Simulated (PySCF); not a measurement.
# Geometry relaxation, with input and output: C2H5B2N

System: C2H5B2N.
Method: PBE0-D3(BJ)/def2-SVP geometry optimisation, gas phase (PySCF 2.14.0).

It belongs to a series of runs on one base structure; here: H on B replaced by ethynyl.

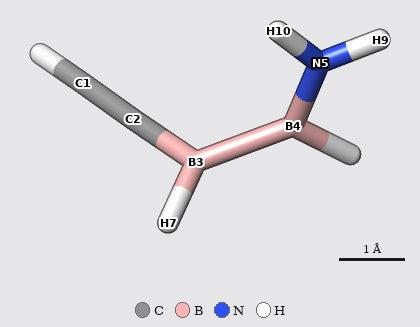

**Figure 1.** The structure as given in the input (stick view, seen at a tilt; atoms are numbered from 1 in the order of the input). Bond lengths as drawn: B–B 1.61 Å, B–C 1.52 Å, B–H 1.18 to 1.19 Å, B–N 1.40 Å, C–C 1.24 Å, C–H 1.02 Å and H–N 1.01 to 1.02 Å.

### The input
```
{"job": {"xc": "PBE0", "basis": "def2-SVP", "d3": "d3bj", "grid": 1, "shake": 0.01, "kind": "geom"}, "charge": 0, "multiplicity": 1}
C      2.722560    -0.335390     0.378510
C      1.668980     0.054450    -0.144170
B      0.364470     0.505710    -0.773990
B     -1.013190    -0.267800    -0.449290
N     -1.895230     0.039280     0.595220
H      3.596300    -0.622820     0.819200
H      0.477860     1.408890    -1.517760
H     -1.401200    -1.148950    -1.144890
H     -2.763280    -0.421730     0.812790
H     -1.706840     0.767440     1.289620
```

The first line tells a small driver script what to run in PySCF; the rest is the geometry in Å.

Launched with:
```bash
OMP_NUM_THREADS=1 python <driver script> task.json out
```

### Log
```
step   0  E = -183.24909455  max force = 0.071605
step   1  E = -183.25571102  max force = 0.013530
step   2  E = -183.25632575  max force = 0.005659
step   3  E = -183.25663477  max force = 0.003942
step   4  E = -183.25674807  max force = 0.002812
step   5  E = -183.25679894  max force = 0.000544
step   6  E = -183.25681141  max force = 0.000347
optimisation converged
```

### Trajectory as extended XYZ (Å, eV, eV/Å), 7 frames, from step=0 to step=6
```
10
Properties=species:S:1:pos:R:3:forces:R:3 step=0 energy=-4986.46185
C     2.7226   -0.3354    0.3785   -3.6821   1.3569  -1.7713
C     1.6690    0.0544   -0.1442    1.3969  -0.5845   0.6687
B     0.3645    0.5057   -0.7740    1.6084  -0.0848   0.3709
B    -1.0132   -0.2678   -0.4493   -1.8827  -0.1654   0.9201
N    -1.8952    0.0393    0.5952    0.5732   0.7321   0.5274
H     3.5963   -0.6228    0.8192    2.2470  -0.7899   1.0997
H     0.4779    1.4089   -1.5178   -0.0955   0.7321  -0.6451
H    -1.4012   -1.1489   -1.1449   -0.0143  -0.5799  -0.5528
H    -2.7633   -0.4217    0.8128   -0.1642  -0.3377  -0.2388
H    -1.7068    0.7674    1.2896    0.0133  -0.2790  -0.3788
10
Properties=species:S:1:pos:R:3:forces:R:3 step=1 energy=-4986.64189
C     2.6277   -0.2966    0.5078    0.6957  -0.2456  -0.0247
C     1.6876    0.0485   -0.1919   -0.2317   0.0963   0.2173
B     0.4088    0.5107   -0.8529   -0.1986  -0.1606   0.0323
B    -1.0634   -0.2799   -0.4947    0.3194   0.2137  -0.1493
N    -1.8542    0.0337    0.6033   -0.1202  -0.0921   0.1184
H     3.5370   -0.5915    1.0257   -0.4323   0.1457  -0.0935
H     0.4874    1.4470   -1.6185   -0.0351  -0.0009  -0.0598
H    -1.4562   -1.1663   -1.2286   -0.0145  -0.0206  -0.0210
H    -2.7146   -0.4548    0.8194    0.0103   0.0207  -0.0213
H    -1.6107    0.7282    1.2965    0.0070   0.0435   0.0016
10
Properties=species:S:1:pos:R:3:forces:R:3 step=2 energy=-4986.65862
C     2.6778   -0.3019    0.4826    0.1173  -0.0162  -0.2599
C     1.7083    0.0452   -0.1784   -0.0976   0.0035   0.2910
B     0.4149    0.5014   -0.8204   -0.0049  -0.0640  -0.0331
B    -1.0598   -0.2623   -0.4713    0.0502   0.0466   0.0201
N    -1.8912    0.0377    0.6039    0.0244  -0.0003   0.0443
H     3.5833   -0.5875    0.9905   -0.0814   0.0164   0.0484
H     0.4922    1.4136   -1.6168   -0.0311   0.0056  -0.0265
H    -1.4390   -1.1501   -1.2129    0.0207  -0.0128  -0.0476
H    -2.7575   -0.4538    0.7843    0.0039   0.0114  -0.0264
H    -1.6795    0.7365    1.3044   -0.0015   0.0098  -0.0103
10
Properties=species:S:1:pos:R:3:forces:R:3 step=3 energy=-4986.66703
C     2.7102   -0.3066    0.4553   -0.1111   0.0765  -0.2027
C     1.7102    0.0452   -0.1541   -0.0655   0.0263   0.1544
B     0.4121    0.4967   -0.7896    0.1479  -0.0132  -0.1205
B    -1.0548   -0.2600   -0.4527   -0.1191  -0.0128   0.0796
N    -1.9073    0.0433    0.6059    0.0345  -0.0218  -0.0425
H     3.6130   -0.5904    0.9569    0.1291  -0.0680   0.0988
H     0.4811    1.3915   -1.6087   -0.0046   0.0034   0.0224
H    -1.4164   -1.1485   -1.2063    0.0180   0.0136   0.0043
H    -2.7812   -0.4438    0.7554   -0.0233   0.0132   0.0240
H    -1.7173    0.7512    1.3038   -0.0058  -0.0173  -0.0177
10
Properties=species:S:1:pos:R:3:forces:R:3 step=4 energy=-4986.67011
C     2.7383   -0.3048    0.4348   -0.0670   0.0579  -0.0650
C     1.7172    0.0464   -0.1376   -0.0436   0.0003   0.0415
B     0.4171    0.4861   -0.7749    0.0838   0.0618  -0.0302
B    -1.0563   -0.2570   -0.4381   -0.1446  -0.0923   0.0281
N    -1.9281    0.0437    0.6051    0.0565   0.0461  -0.0132
H     3.6451   -0.5931    0.9300    0.0900  -0.0536   0.0411
H     0.4825    1.3770   -1.5989    0.0050  -0.0119   0.0061
H    -1.4078   -1.1441   -1.1985    0.0132   0.0019  -0.0025
H    -2.8108   -0.4310    0.7432    0.0032  -0.0173  -0.0188
H    -1.7478    0.7556    1.3008    0.0034   0.0070   0.0129
10
Properties=species:S:1:pos:R:3:forces:R:3 step=5 energy=-4986.67150
C     2.7480   -0.3030    0.4261   -0.0120   0.0213   0.0075
C     1.7160    0.0511   -0.1249    0.0013  -0.0023   0.0151
B     0.4159    0.4859   -0.7645    0.0200   0.0142  -0.0255
B    -1.0608   -0.2619   -0.4344   -0.0099  -0.0280   0.0000
N    -1.9327    0.0487    0.6044   -0.0046   0.0080  -0.0166
H     3.6592   -0.6030    0.9119    0.0054  -0.0161  -0.0128
H     0.4814    1.3732   -1.5917    0.0080   0.0028   0.0046
H    -1.4057   -1.1519   -1.1942   -0.0058   0.0045   0.0140
H    -2.8169   -0.4252    0.7367   -0.0012   0.0022   0.0124
H    -1.7550    0.7647    1.2968   -0.0012  -0.0068   0.0013
10
Properties=species:S:1:pos:R:3:forces:R:3 step=6 energy=-4986.67184
C     2.7450   -0.3033    0.4262    0.0119  -0.0038   0.0131
C     1.7128    0.0545   -0.1219    0.0082   0.0091   0.0023
B     0.4154    0.4898   -0.7663   -0.0161  -0.0118  -0.0062
B    -1.0609   -0.2642   -0.4353    0.0179   0.0027  -0.0138
N    -1.9312    0.0502    0.6035   -0.0112   0.0073   0.0003
H     3.6566   -0.6128    0.9064   -0.0144   0.0000  -0.0139
H     0.4825    1.3778   -1.5924    0.0064   0.0013   0.0048
H    -1.4048   -1.1577   -1.1904   -0.0070  -0.0016   0.0093
H    -2.8142   -0.4240    0.7433    0.0034  -0.0036   0.0013
H    -1.7515    0.7685    1.2929    0.0010   0.0005   0.0028
```

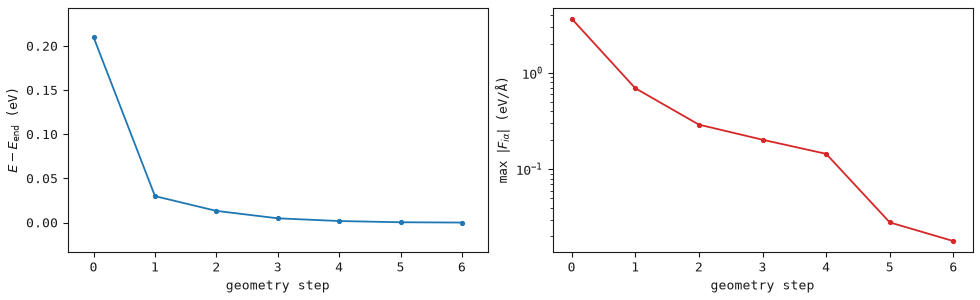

**Figure 2.** Progress of the relaxation, step by step (steps are counted from 0).

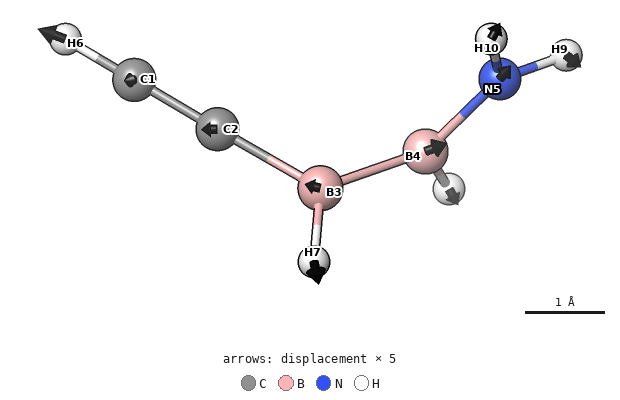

**Figure 3.** The starting structure with the displacements as black arrows, magnified 5 times (ball-and-stick view, seen at a tilt). The two geometries are laid on each other by the best rigid fit. Over 6 geometry steps the energy falls by 0.210 eV. Largest force component: 3.7 eV/Å at the start, 0.018 eV/Å at the end. H6 moves most after the best rigid fit: 0.077 Å. By element the largest moves are H 0.077 Å, B 0.062 Å, N 0.047 Å, C 0.042 Å. Among the contacts that change: B3–B4 1.613 → 1.690 Å, C1–H6 1.020 → 1.076 Å, B3–H7 1.175 → 1.215 Å, B4–H8 1.188 → 1.219 Å. Among the angles that change: B4–B3–H7 125.3° → 120.5°, B3–B4–H8 121.1° → 116.9°, B4–N5–H9 127.1° → 122.9°. (Atoms are counted from 1 in the order of the input.)

### Key numbers

```json
{"quantity": "outcome", "value": "converged"}
{"quantity": "total energy", "value": "−183.256811 hartree"}
{"quantity": "dipole moment", "value": "2.19 D"}
{"quantity": "point group", "value": "C1"}
{"quantity": "hardware", "value": "1 CPU thread, shared host"}
{"quantity": "wall time", "value": "19 s"}
{"quantity": "peak memory", "value": "0.38 GiB"}
```

Hardware used: one thread of Arm Neoverse V1. The machine was shared with other jobs.
